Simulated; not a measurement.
# A look at 67SiO₂–28SrO–6Al₂O₃ (mol %) glass

A 67SiO₂–28SrO–6Al₂O₃ (mol %) glass at 3.06 g/cm³. 102 atoms were melted at 4000 K with the pair potential of Pedone and co-workers (2006) and cooled to 300 K at 10 K/ps. After that the atoms were relaxed with PBE in the fixed cell. The frame is the periodic cell; solids at its faces reach over the edge.

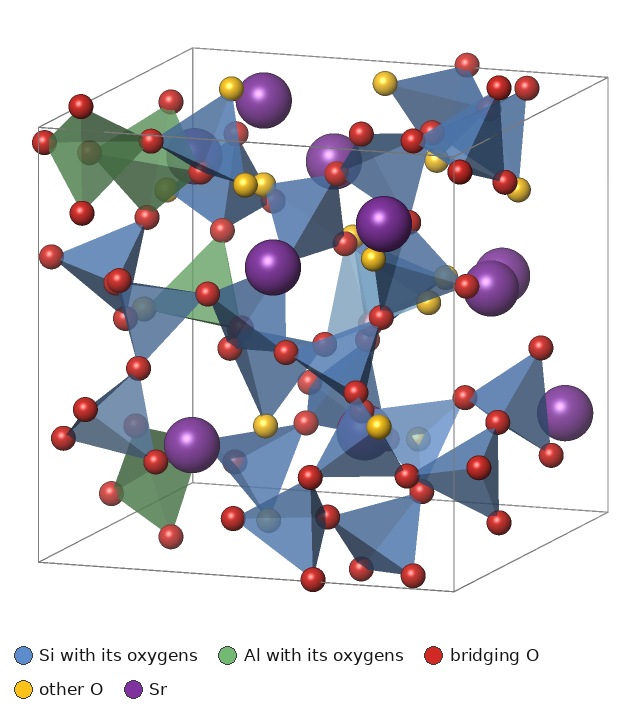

Each solid has a Si or Al atom inside and that atom's oxygens at its corners. 48 of the 64 oxygens (red) bridge: they belong to two or more such atoms. The other 16 (yellow) don't. Neighbouring polyhedra share one corner each, never an edge. From a yellow oxygen the nearest Sr is 2.5 Å away on average, from a red one 3.2 Å: Sr sits where the network is cut.

Values given without a source come from calculations.

Measured cost: 2.2 min on 4 threads of Intel Xeon Platinum 8559C (Emerald Rapids), shared host (relaxation of atoms, PBE, Sr5Al2Si12O32, 102 atoms, k-mesh 1×1×1, cutoff 420 eV).
